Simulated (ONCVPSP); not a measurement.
Ho: pseudopotential generation

- system: holmium (Ho, Z = 67), core [Kr] 4d10, reference valence 4f10 5s2 5p6 (an ion of charge +3), valence charge 21.
- method: ONCV potential, LDA (Perdew-Zunger), scalar-relativistic, made with ONCVPSP 4.0.1

## The input
```
# ATOM AND REFERENCE CONFIGURATION
# atsym  z   nc   nv     iexc    psfile
  Ho 67.00    9    3        3      upf
#
#   n    l    f
    1    0    2.00
    2    0    2.00
    2    1    6.00
    3    0    2.00
    3    1    6.00
    3    2   10.00
    4    0    2.00
    4    1    6.00
    4    2   10.00
    4    3   10.00
    5    0    2.00
    5    1    6.00
#
# PSEUDOPOTENTIAL AND OPTIMIZATION
# lmax
    3
#
#   l,   rc,      ep,       ncon, nbas, qcut
    0    1.62    0.00    4    7    6.20
    1    1.58    0.00    5    9    5.90
    2    1.42    0.10    4    7    5.40
    3    0.86    0.00    4    9   13.40
#
# LOCAL POTENTIAL
# lloc, lpopt,  rc(5),   dvloc0
    3    5    0.86    0.00
#
# VANDERBILT-KLEINMAN-BYLANDER PROJECTORs
# l, nproj, debl
    0    1    1.30
    1    3    3.70
    2    2    3.50
    3    0    3.20
#
# MODEL CORE CHARGE
# icmod, fcfact, rcfact
    0    0.00    0.00
#
# LOG DERIVATIVE ANALYSIS
# epsh1, epsh2, depsh
   -4.00    5.00    0.02
#
# OUTPUT GRID
# rlmax, drl
    6.00    0.01
#
# TEST CONFIGURATIONS
# ncnf
    4
# nvcnf
#   n    l    f
    4
    4    3   11.00
    5    0    2.00
    5    1    6.00
    6    0    2.00
#
    4
    4    3   11.00
    5    0    2.00
    5    1    6.00
    6    0    1.00
#
    3
    4    3   11.00
    5    0    2.00
    5    1    6.00
#
    4
    4    3   11.00
    5    0    2.00
    5    1    6.00
    5    2    1.00
#
```

Run as:
```bash
oncvpsp.x < Ho.dat > Ho.out
```

## Output (extracts)
```
ONCVPSP  (Optimized Norm-Conservinng Vanderbilt PSeudopotential)
scalar-relativistic version 4.0.1

#   n    l    f        energy (Ha)
    1    0    2.00    -2.0389656E+03
    2    0    2.00    -3.4210544E+02
    2    1    6.00    -3.0332928E+02
    3    0    2.00    -7.7353686E+01
    3    1    6.00    -6.5505924E+01
    3    2   10.00    -5.0444362E+01
    4    0    2.00    -1.6240225E+01
    4    1    6.00    -1.2334954E+01
    4    2   10.00    -7.0588587E+00
    4    3   10.00    -1.3021890E+00
    5    0    2.00    -2.9551717E+00
    5    1    6.00    -2.0123228E+00

Reference configufation results
  iterations    26
  all-electron total energy (Ha)   -1.26066251D+04

Begin loop to  construct optimized pseudo wave functions
and semi-local pseudopoentials for all angular momenta

Calculating optimized projector #   1

 for l=   0

    Fraction of norm inside rc  0.829208
    Optimizing pswf for qcut=   6.20 a_B^-1,  ecut=  19.22 Ha
    Residual kinetic energy error=  2.68D-04 Ha

    Energy error per electron        Cutoff
         Ha          eV             Ha
         0.01000     0.27211       13.63
         0.00100     0.02721       17.12
         0.00010     0.00272       30.56
         0.00001     0.00027       49.02

   Wellstate for l =  1  n =  8
     eigenvalue =   1.6877
     asymptotic potential =   2.1877
     half-point radius =  3.7942

   Wellstate for l =  1  n =  9
     eigenvalue =   5.3877
     asymptotic potential =   5.8877
     half-point radius =  3.1656

Calculating optimized projector #   1

 for l=   1

    Fraction of norm inside rc  0.640844
    Optimizing pswf for qcut=   5.91 a_B^-1,  ecut=  17.47 Ha
    Residual kinetic energy error=  3.06D-03 Ha

    Energy error per electron        Cutoff
         Ha          eV             Ha
         0.01000     0.27211       13.82
         0.00100     0.02721       34.85
         0.00010     0.00272       96.30
         0.00001     0.00027      109.81

Calculating optimized projector #   2

 for l=   1

    Fraction of norm inside rc  0.031930
    Optimizing pswf for qcut=   5.91 a_B^-1,  ecut=  17.47 Ha
    Residual kinetic energy error=  1.67D-03 Ha

    Energy error per electron        Cutoff
         Ha          eV             Ha
         0.01000     0.27211       10.29
         0.00100     0.02721       19.03
         0.00010     0.00272       40.91
         0.00001     0.00027       93.69

Calculating optimized projector #   3

 for l=   1

    Fraction of norm inside rc  0.033756
    Optimizing pswf for qcut=   5.91 a_B^-1,  ecut=  17.47 Ha
    Residual kinetic energy error=  7.20D-03 Ha

    Energy error per electron        Cutoff
         Ha          eV             Ha
         0.01000     0.27211       16.46
         0.00100     0.02721       33.59
         0.00010     0.00272      107.73
         0.00001     0.00027      162.61

WARNING wellstate: moderately localized bound state found for n= 5 l=  2
WARNING scattering state with energy  0.05000000
WARNING will be used for the first projector

   Wellstate for l =  2  n =  6
     eigenvalue =   0.0500
     asymptotic potential =   0.5500
     half-point radius =  2.8979

   Wellstate for l =  2  n =  8
     eigenvalue =   3.5500
     asymptotic potential =   4.0500
     half-point radius =  3.2136

Calculating optimized projector #   1

 for l=   2

    Fraction of norm inside rc  0.069420
    Optimizing pswf for qcut=   5.40 a_B^-1,  ecut=  14.57 Ha
    Residual kinetic energy error=  6.61D-05 Ha

    Energy error per electron        Cutoff
         Ha          eV             Ha
         0.01000     0.27211        7.04
         0.00100     0.02721        9.57
         0.00010     0.00272       12.23
         0.00001     0.00027       35.87

Calculating optimized projector #   2

 for l=   2

    Fraction of norm inside rc  0.039097
    Optimizing pswf for qcut=   5.40 a_B^-1,  ecut=  14.57 Ha
    Residual kinetic energy error=  2.69D-03 Ha

    Energy error per electron        Cutoff
         Ha          eV             Ha
         0.01000     0.27211       10.42
         0.00100     0.02721       62.76
         0.00010     0.00272      111.85
         0.00001     0.00027      127.46

Calculating optimized projector #   1

 for l=   3

    Fraction of norm inside rc  0.670337
    Optimizing pswf for qcut=  13.39 a_B^-1,  ecut=  89.59 Ha
    Residual kinetic energy error=  7.17D-02 Ha

    Energy error per electron        Cutoff
         Ha          eV             Ha
         0.01000     0.27211      317.47
         0.00100     0.02721      471.90
         0.00010     0.00272      611.04

Construct Vanderbilt / Kleinmman-Bylander projectors

B matrix Hermiticity error, ll=   1
   1   2    3.1516E-04
   1   3   -5.3845E-04
   2   3    1.1922E-04

  Orthonormal projector coefficients  3.7399E+01  7.2209E+00  2.3037E+00

B matrix Hermiticity error, ll=   2
   1   2   -1.4040E-04

  Orthonormal projector coefficients  2.3460E+01  2.4583E+00

Pseudoatom total energy -163.821576

Diagnostic tests using Vanderbilt-Kleinman-Bylander pseudopotentials
  1 or more projectors used as specified by nproj input data

   l    rcore       rmatch      e in        delta e   norm test  slope test

   0   1.6283418   1.6777818  -2.9551717  -0.0000064   0.9999954   1.0000040

   1   1.5803587   1.6283418  -2.0123228  -0.0000084   1.0001320   1.0001569
   1   1.5803587   1.6283418   1.6876772   0.0000490   1.0004600   1.0004600
   1   1.5803587   1.6283418   5.3876772   0.0002942   1.0005137   1.0005137

   2   1.4275457   1.4708890   0.0500000   0.0000372   1.0001807   1.0001807
   2   1.4275457   1.4708890   3.5500000  -0.0000176   1.0013915   1.0013915

   3   0.8636934   0.8899171  -1.3021890   0.0000883   1.0000194   0.9999131

 Testing for bound ghosts
   n   l    E NL Schr. Eq   E Basis Diag.   E Cutoff

       0                      -54.764264     48.07  WARNING - GHOST(-)
       0                       -4.956737     48.07  WARNING - GHOST(-)
   1   0       -2.955178       -2.924964     48.07

       1                       -4.965097    200.09  WARNING - GHOST(-)
   2   1       -2.012331       -2.009026    200.09

   3   2       -0.924925       -0.900253    126.35

 Testing for highly-localized positive-energy ghosts
       l    <radius>/rc     E Basis Diag.   E Cutoff

       2        0.353434        4.243861    126.35  WARNING - GHOST(+)

Test configuration 0

   n   l     f        eae           eps        diff
   1   0  2.0000-2038.96558661
   2   0  2.0000 -342.10543542
   2   1  6.0000 -303.32928277
   3   0  2.0000  -77.35368625
   3   1  6.0000  -65.50592411
   3   2 10.0000  -50.44436180
   4   0  2.0000  -16.24022528
   4   1  6.0000  -12.33495432
   4   2 10.0000   -7.05885872
   4   3 10.0000   -1.30218904   -1.30210075    8.83D-05
   5   0  2.0000   -2.95517171   -2.95517808   -6.37D-06
   5   1  6.0000   -2.01232276   -2.01233118   -8.43D-06

    Total energies and differences
      AE_ref= -1.26066251D+04  AE_tst= -1.26066251D+04  dif=  0.00D+00
      PS_ref= -1.63821576D+02  PS_tst= -1.63821576D+02  dif=  8.53D-14
      PSP excitation error= -8.53D-14

Test configuration 1

psatom: WARNING lschvkbb convergence error n,l,iter=   2   0   2
ea(ii),et,emin,emax -5.404382E-01 -5.944820E-01 -5.944820E-01 -5.944820E-01
run_config: WARNING for fully non-local PS atom, stg. 2
 WARNING no output for configuration 2

Test configuration 2

psatom: WARNING lschvkbb convergence error n,l,iter=   2   0   2
ea(ii),et,emin,emax -5.404382E-01 -5.944820E-01 -5.944820E-01 -5.944820E-01
run_config: WARNING for fully non-local PS atom, stg. 2
 WARNING no output for configuration 3

Test configuration 3

   n   l     f        eae           eps        diff
   1   0  2.0000-2038.29192041
   2   0  2.0000 -341.41199805
   2   1  6.0000 -302.63857467
   3   0  2.0000  -76.63483169
   3   1  6.0000  -64.78762046
   3   2 10.0000  -49.72841104
   4   0  2.0000  -15.53379079
   4   1  6.0000  -11.63352276
   4   2 10.0000   -6.36555788
   4   3 11.0000   -0.64642515   -0.63914820    7.28D-03
   5   0  2.0000   -2.38603365   -2.38579921    2.34D-04
   5   1  6.0000   -1.48166527   -1.48444062   -2.78D-03

    Total energies and differences
      AE_ref= -1.26066251D+04  AE_tst= -1.26075913D+04  dif= -9.66D-01
      PS_ref= -1.63821576D+02  PS_tst= -1.64781968D+02  dif= -9.60D-01
      PSP excitation error= -5.82D-03

Test configuration 4

   n   l     f        eae           eps        diff
   1   0  2.0000-2037.95374550
   2   0  2.0000 -341.07343948
   2   1  6.0000 -302.29985198
   3   0  2.0000  -76.30019035
   3   1  6.0000  -64.45291417
   3   2 10.0000  -49.39313441
   4   0  2.0000  -15.19729060
   4   1  6.0000  -11.29635786
   4   2 10.0000   -6.02728753
   4   3 11.0000   -0.30691286   -0.30051755    6.40D-03
   5   0  2.0000   -2.03907253   -2.03777916    1.29D-03
   5   1  6.0000   -1.14030706   -1.14149067   -1.18D-03
   5   2  1.0000   -0.22033785   -0.22184275   -1.50D-03

    Total energies and differences
      AE_ref= -1.26066251D+04  AE_tst= -1.26079472D+04  dif= -1.32D+00
      PS_ref= -1.63821576D+02  PS_tst= -1.65140267D+02  dif= -1.32D+00
      PSP excitation error= -3.37D-03
```

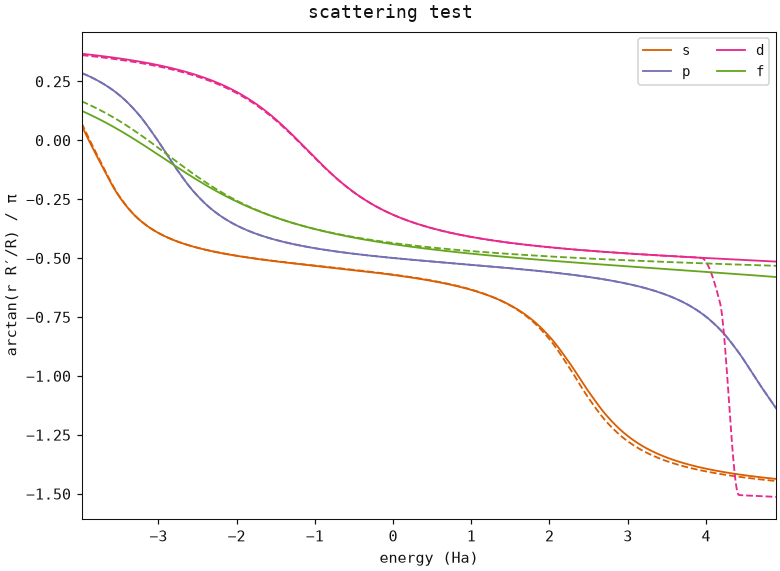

Figure 1. Unwrapped phase arctan(r R′/R) in units of π against energy, all-electron (solid) and pseudo (dashed); the pseudo phase is matched to the all-electron one at the reference energy. Here R(r) is the radial function. A near-vertical step is a level narrower than the spacing of the points behind the curves.

- Ghost states: Going away from the reference energies, the phases part by more than π/2 in: d at about 4.3 Ha (above its reference energy, pseudo phase lower, at the flagged ghost). Such a step is either a state that only one of the two atoms has or an ordinary level shifted in energy. The separate test gives: GHOST(-) flagged for s at -1490.2 eV, s at -134.9 eV, p at -135.1 eV; GHOST(+) flagged for d at 115.5 eV. The bound ghosts lie below the range of the plot.
- Range over which the phases agree within 0.05 rad: s: up to about 2.1 Ha; p: over the whole range drawn; d: up to about 4.2 Ha; f: between about -2.5 and 1.8 Ha.

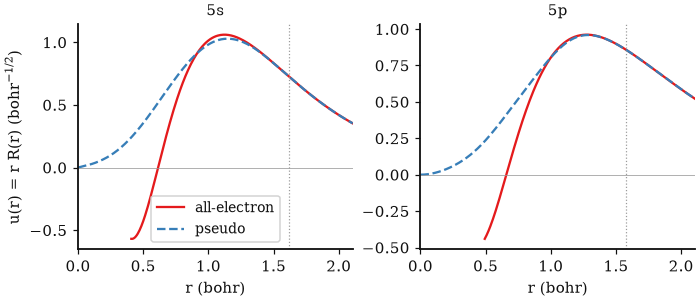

Figure 2. Partial waves u(r) = r R(r), all-electron (solid) and pseudo (dashed). Dotted lines mark the matching radii. The innermost oscillations of some all-electron curves aren't drawn. Pseudo-waves: 5s has no node; 5p has no node.

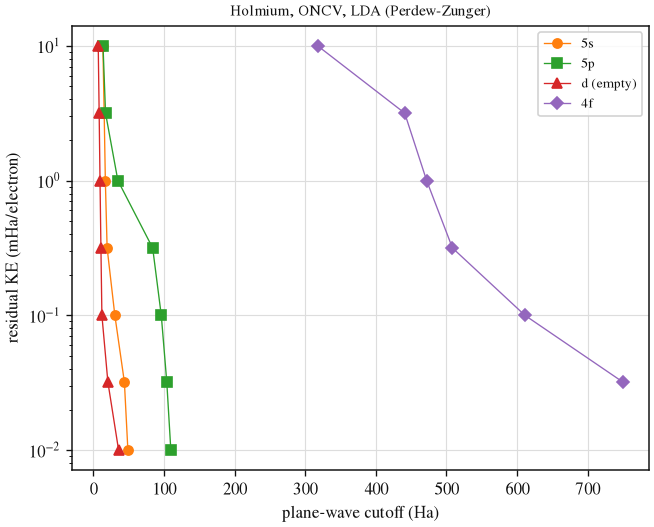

Figure 3. Residual kinetic energy of the pseudo-waves (the first of each channel, and further valence shells) beyond the plane-wave cutoff, as the generator prints it.

- Cutoffs for 1 mHa per electron: 4f: 472 Ha; 5p: 35 Ha; 5s: 17 Ha; d (empty): 9.6 Ha.
- Hardest wave at 1 mHa per electron: 4f, with rc = 0.86 bohr and qcut = 13.4 1/bohr. The optimisation minimises, but can't always remove, the kinetic energy above qcut²/2 = 89.8 Ha, and a larger rc would as a rule soften the wave at some cost in transferability.
- Cutoffs for the occupied states: 472 Ha for 1 mHa and 611 Ha for 0.1 mHa per electron. The first is set by 4f. The potential isn't sound: its ghost test gives GHOST(-) flagged for s at -1490.2 eV, s at -134.9 eV, p at -135.1 eV; GHOST(+) flagged for d at 115.5 eV.

## Summary

- outcome: generated, with a ghost state
- cutoffs needed: 472 Ha and 611 Ha (the cutoffs at which the residual kinetic energy of the hardest occupied pseudo-wave falls to 1 and 0.1 mHa per electron)
- ghost test: GHOST(-) flagged for s at -1490.2 eV, s at -134.9 eV, p at -135.1 eV; GHOST(+) flagged for d at 115.5 eV
- configuration tests: 2 of 4 tests not solved
- largest excitation error among the tests solved: -158 meV (all-electron minus pseudo) for 4f11 5s2 5p6
- clearest signs, in the scattering phases, of states that the all-electron atom lacks: d near 4.2 Ha
- range over which the phases arctan(r R′/R) at the test radius agree within 0.05 rad (a looser test near the poles than one of phase shifts): s: up to about 2.1 Ha; p: over the whole range computed; d: up to about 4.2 Ha; f: between about -2.5 and 1.8 Ha
- hardware: 1 CPU thread, shared host
- wall time: 5.7 s

## Remarks

The potential has a bound ghost state, so it can't be used as it stands. Warnings of the program, in the generation or the tests: wellstate: moderately localized bound state found for n= 5 l= 2; psatom: WARNING lschvkbb convergence error n,l,iter= 2 0 2.
